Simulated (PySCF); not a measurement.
# Run report: C5H13NSi, NMR shielding calculation

- system: C5H13NSi
- method: GIAO wB97X-D/pcSseg-1 NMR shielding, non-relativistic, gas phase (PySCF 2.14.0)

The geometry comes from this level: GFN2-xTB. It belongs to a series of runs on one base structure; here: wB97X-D/pcSseg-1; aux def2-qzvpp-jkfit. Figures and captions count atoms from 1; the log counts them from 0 in places.

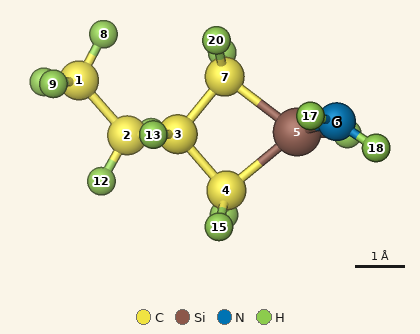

**Figure 1.** The input geometry (ball-and-stick view, seen at a tilt; atoms are numbered from 1 in the order of the input). Bond lengths as drawn: C–C 1.52 to 1.55 Å, C–H 1.09 Å, C–Si 1.91 to 1.92 Å, H–N 1.01 Å, H–Si 1.46 Å and N–Si 1.72 Å.

Summary:

```csv
quantity,value
outcome,converged
total energy,−542.491542 hartree
HOMO,−8.76 eV
LUMO,2.91 eV
dipole moment,1.29 D
"isotropic shielding, C",148.9 to 171.8 ppm
"isotropic shielding, Si",363.2 ppm
"isotropic shielding, N",247.3 ppm
"isotropic shielding, H",26.8 to 31.2 ppm
hardware,"1 CPU thread, shared host"
wall time,40 s
peak memory,1.2 GiB
```

Notes:

Settings chosen away from the usual ones: wB97X-D/pcSseg-1; aux def2-qzvpp-jkfit.

The input:
```
{"job": {"kind": "nmr", "xc": "wB97X-D", "basis": "pcSseg-1", "pop": false, "scf": {"aux": "def2-qzvpp-jkfit"}}, "charge": 0, "multiplicity": 1}
C      2.745363     0.255488     0.387119
C      1.682910    -0.448356    -0.450028
C      0.321313     0.224281    -0.336533
C     -0.776913    -0.433844    -1.205439
Si    -1.981203    -0.477519     0.285444
N     -3.244710     0.680085     0.469065
C     -0.338440     0.102487     1.056595
H      2.457044     0.269569     1.435770
H      2.871486     1.284240     0.054412
H      3.703831    -0.252582     0.300580
H      1.593350    -1.489241    -0.127265
H      1.994842    -0.451180    -1.498535
H      0.429110     1.278462    -0.606580
H     -0.465485    -1.413442    -1.564515
H     -1.047381     0.154225    -2.080840
H     -2.566363    -1.767392     0.642988
H     -3.036646     1.656261     0.331451
H     -4.161800     0.468674     0.112955
H      0.148821    -0.656848     1.664678
H     -0.334277     1.027311     1.628361
```

The first line tells a small driver script what to run in PySCF; the rest is the geometry in Å.

Launch command:
```bash
OMP_NUM_THREADS=1 python <driver script> task.json out
```

What the program printed:
```
final grid: 148800 points
cycle   1  E = -542.4352662993  dE =  8.854e-01  |g| = 4.719e-01  |ddm| = 3.827e+00
cycle   2  E = -542.4567062111  dE = -2.144e-02  |g| = 4.008e-01  |ddm| = 6.406e-01
cycle   3  E = -542.4911150201  dE = -3.441e-02  |g| = 3.941e-02  |ddm| = 2.861e-01
cycle   4  E = -542.4914353898  dE = -3.204e-04  |g| = 2.132e-02  |ddm| = 5.583e-02
cycle   5  E = -542.4915386061  dE = -1.032e-04  |g| = 3.484e-03  |ddm| = 1.876e-02
cycle   6  E = -542.4915417240  dE = -3.118e-06  |g| = 9.718e-04  |ddm| = 5.526e-03
cycle   7  E = -542.4915419771  dE = -2.531e-07  |g| = 3.574e-04  |ddm| = 1.688e-03
cycle   8  E = -542.4915420143  dE = -3.720e-08  |g| = 4.840e-05  |ddm| = 6.256e-04
cycle   9  E = -542.4915420155  dE = -1.276e-09  |g| = 1.566e-05  |ddm| = 1.836e-04
cycle  10  E = -542.4915420156  dE = -1.169e-10  |g| = 5.533e-06  |ddm| = 4.679e-05
converged SCF energy = -542.4915420156

GIAO shielding tensors (ppm)
atom      isotropic    diamagn.    paramagn.     s11        s22        s33       span
  0 C      171.770     246.321     -74.551    158.481    169.807    187.022     28.542
  1 C      148.875     247.312     -98.437    135.999    142.093    168.533     32.533
  2 C      154.623     252.576     -97.953    149.274    151.351    163.243     13.969
  3 C      155.553     256.150    -100.596    126.888    156.508    183.264     56.375
  4 Si     363.164     880.035    -516.871    302.701    355.659    431.132    128.431
  5 N      247.305     316.847     -69.542    220.832    258.724    262.359     41.527
  6 C      161.534     254.845     -93.311    138.260    154.722    191.620     53.360
  7 H       30.754      30.797      -0.043     26.139     30.894     35.229      9.089
  8 H       31.105      30.126       0.979     26.826     29.059     37.430     10.604
  9 H       30.749      27.846       2.903     26.077     27.721     38.450     12.373
 10 H       30.854      32.981      -2.127     26.956     30.905     34.701      7.745
 11 H       30.212      31.934      -1.722     25.182     29.818     35.635     10.453
 12 H       30.041      35.987      -5.946     26.900     29.401     33.823      6.923
 13 H       30.843      33.375      -2.532     26.805     30.225     35.500      8.694
 14 H       30.286      32.882      -2.596     26.754     27.817     36.288      9.534
 15 H       26.752      29.624      -2.872     22.602     25.820     31.833      9.231
 16 H       31.214      32.167      -0.953     23.668     28.834     41.139     17.472
 17 H       31.193      28.122       3.071     23.918     26.607     43.054     19.136
 18 H       30.779      33.557      -2.778     26.735     30.506     35.097      8.363
 19 H       30.288      33.461      -3.173     26.227     28.623     36.015      9.787
```

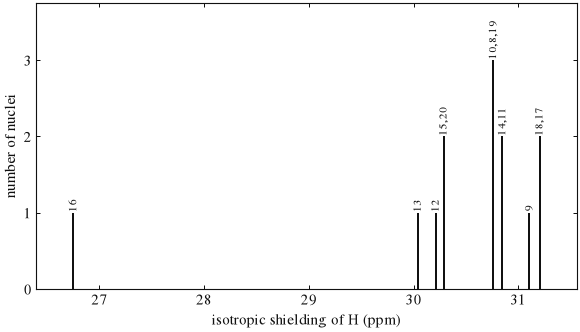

**Figure 2.** Isotropic shieldings of the hydrogen nuclei in this fixed geometry, labelled by atom number; shielding grows to the right, so chemical shift grows to the left. The least shielded is H16 (26.8 ppm), the most shielded H17 (31.2 ppm).

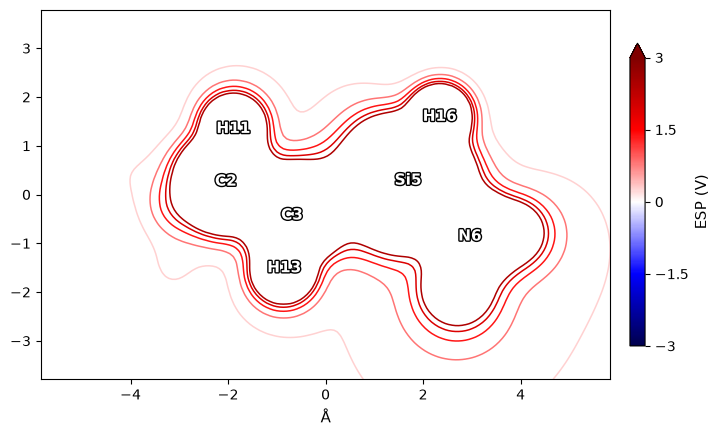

**Figure 3.** Electrostatic potential on the plane of atoms C2, C3 and H13. The section cuts through C, Si, N and H sites. The potential has no marked negative region in this plane.

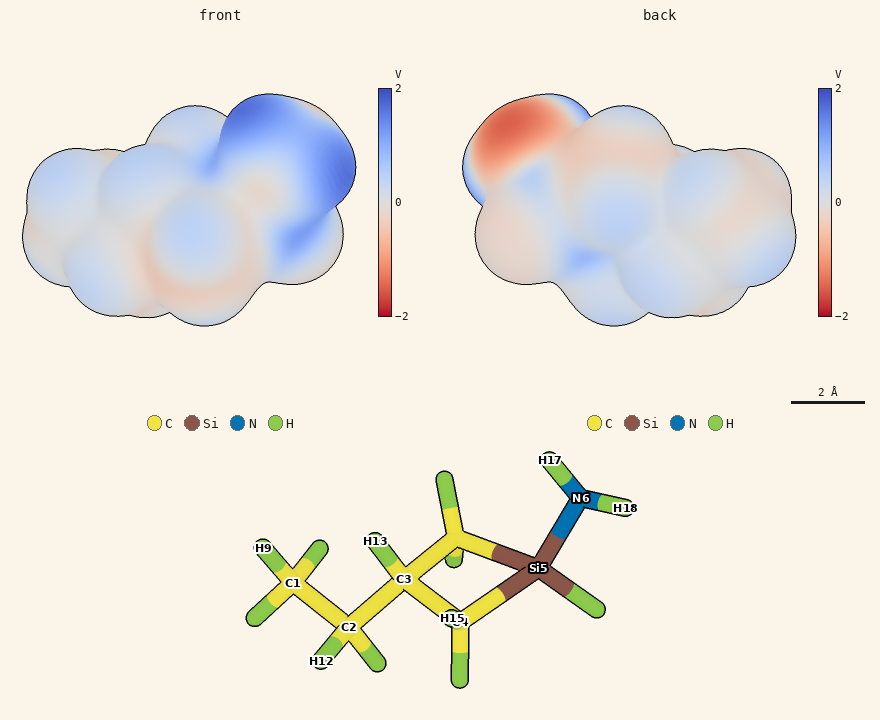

**Figure 4.** The electrostatic potential painted on the density surface at 0.002 e/bohr³, seen at a tilt and from behind; the colour scale runs from red (negative) to blue (positive). The bare structure is drawn below in the same view.

Hardware used: one thread of Arm Neoverse V2. The machine was shared with other jobs.
